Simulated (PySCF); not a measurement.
# H₃NSi (SMILES N[SiH]): what the fields show

| atom | x (Å) | y (Å) | z (Å) |
| --- | --- | --- | --- |
| Si | 1.0169 | -0.6739 | 0.3931 |
| N | -0.5517 | -0.1039 | -0.0150 |
| H | 1.7310 | 0.5844 | -0.1315 |
| H | -0.7824 | 0.7841 | -0.4499 |
| H | -1.3834 | -0.6559 | 0.1702 |

Geometry: PBE0-D3(BJ)/def2-SVP.

These are results of PBE0/pcSseg-2, SCF density, gas phase, non-relativistic in PySCF, not measurements.

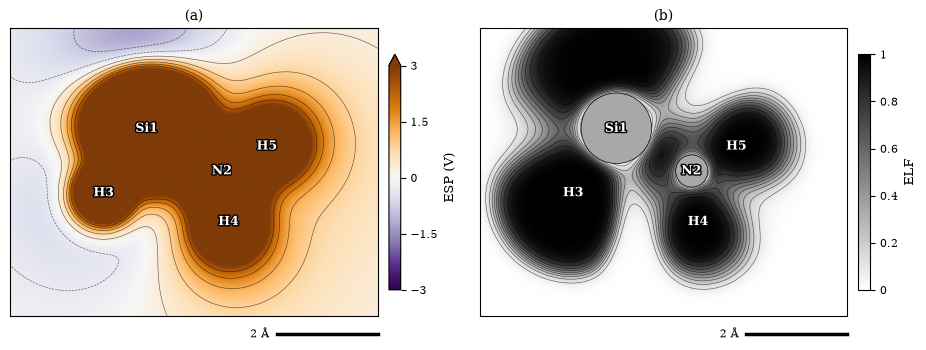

Figure 1. (a) electrostatic potential; (b) electron localisation function on the molecular plane. Grey discs cover the atomic cores in the ELF map.

### What do the fields say about this system?

- Atoms in the plane: Si, N and H.
- Si–N (1.72 Å): the ELF peaks at about 0.90 between the atoms; a shared but strongly polarised pair.
- N–H (1.02 Å): the ELF climbs to about 1 towards the hydrogen, as it does in any bond to H; an ordinary covalent bond to hydrogen.
- Si–H (1.54 Å): the ELF climbs to about 1 towards the hydrogen.
- The ELF also peaks beside Si1, away from the bonds: lone-pair regions.
- In this plane, outside the dense part of the molecule, the potential is most negative (−1.3 V) near Si1.

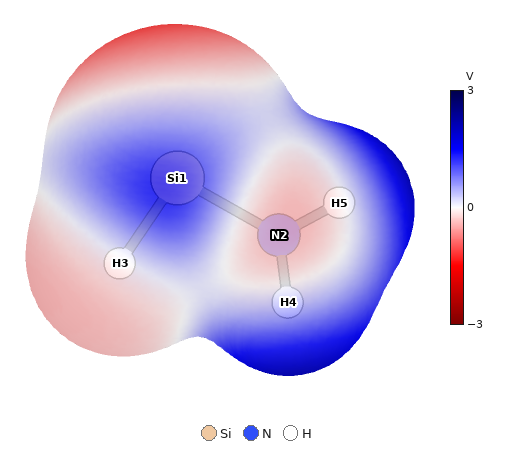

Figure 2. The molecular electrostatic potential painted on the density surface at 0.002 e/bohr³, seen at a tilt; red is negative and blue positive.

### Where is the surface potential most negative and most positive?

The most negative region (about −1.2 V) lies over Si1, the most positive (about +2.1 V) over H4 and H5.

### What dipole moment does the calculation give?

Its dipole moment is 2.00 D.

Time and hardware: the PBE0/pcSseg-2 NMR shielding run behind this (5 atoms in its input) took 5.5 s of wall time on one thread of Arm Neoverse V1, with a peak memory of 0.41 GiB. The host was shared with other jobs, which can slow a run.
